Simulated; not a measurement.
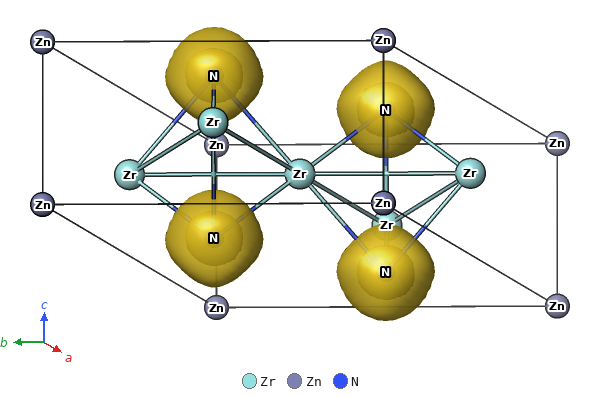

Figure 1: Zr₃ZnN₂. Isosurface of the ELF at 0.75 (yellow), seen at an oblique angle. Only the valence region is drawn (cores and ρ < 0.01 e/Å³ removed). Sticks mark near contacts.

Space group P6/mmm; a structure generated by program, which may or may not match a known phase.

These are results of DFT PBE, scalar-relativistic, plane waves, PAW, not measurements.

Core electrons are frozen (PAW), and the valence fields are smoothed inside the atomic spheres.

**Identify the bonds, lone pairs and shells in this picture.**

At this value the surface marks out two regions wrapped around N (the valence shell of each), counted in one cell of 6 atoms. Any copies at cell faces, edges or corners count once.

Values along some short contacts:
Zr–N (2.30 Å): the ELF peaks at about 0.80 in the valence shell of N, 0.7 Å from its nucleus, and drops to about 0.15 between the two atoms (no localised pair shows between them). Zr–Zr (2.98 Å): the ELF is about 0.20 at the midpoint; no localised pair shows between them.

A run of the PBE cell relaxation behind this (6 atoms in its input) needed 50 s of wall time on one thread of Arm Neoverse V1, with a peak memory of 0.46 GiB. The host was shared, so the time is rough. The program was a development build.
